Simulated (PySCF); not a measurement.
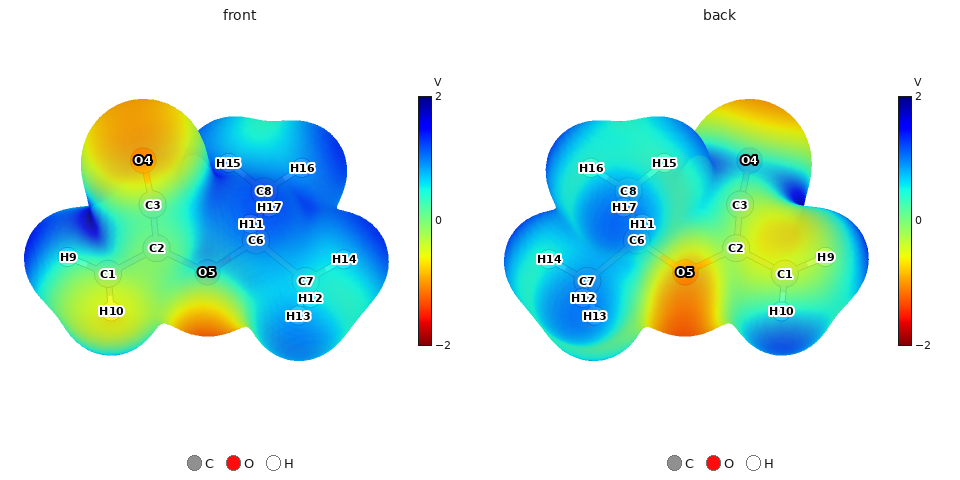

Figure 1: C$_{6}$H$_{9}$O$_{2}$ (SMILES [CH2]C(=C=O)OC(C)C) (doublet). The electrostatic potential painted on the density surface at 0.004 e/bohr³, seen from the front and from behind; red is negative and blue positive.

Geometry: GFN2-xTB.

Theory: PySCF 2.14.0, density-fitted response routines, UKS B3LYP, pcH-1 on C H O, non-relativistic, mean-field spin-orbit, GIAO.

Input

```
{"job": {"kind": "epr", "basis": "pcH-1"}, "charge": 0, "multiplicity": 2}
C      2.659775     0.108425    -0.998820
C      1.569357    -0.047323    -0.163788
C      1.733104    -0.672575     1.031842
O      1.934698    -1.480355     1.863371
O      0.400593     0.593950    -0.473056
C     -0.730072     0.255798     0.321373
C     -1.770105     1.340461     0.073328
C     -1.267987    -1.128196    -0.039293
H      3.600214    -0.349493    -0.769152
H      2.557716     0.710197    -1.878366
H     -0.429402     0.264261     1.384330
H     -2.048963     1.344129    -0.976876
H     -1.359676     2.314404     0.325285
H     -2.652912     1.156988     0.678347
H     -0.511931    -1.892121     0.128700
H     -2.136635    -1.358771     0.570944
H     -1.554772    -1.147750    -1.088078
```

Run with:

```sh
OMP_NUM_THREADS=1 python probes_run.py task.json out
```

### Which sites attract a positive test charge, and which a negative one?

A positive charge is drawn to the negative regions and a negative charge to the positive ones. The most negative region (about −1.2 V) lies over O5, the most positive (about +1.7 V) over C3. O5 is a likely acceptor of a hydrogen bond.

Timing: the PySCF run behind this (17 atoms in its input) needed 2.6 min of wall time on one thread of AMD EPYC, with a peak memory of 1 GiB. The host was shared with other jobs.
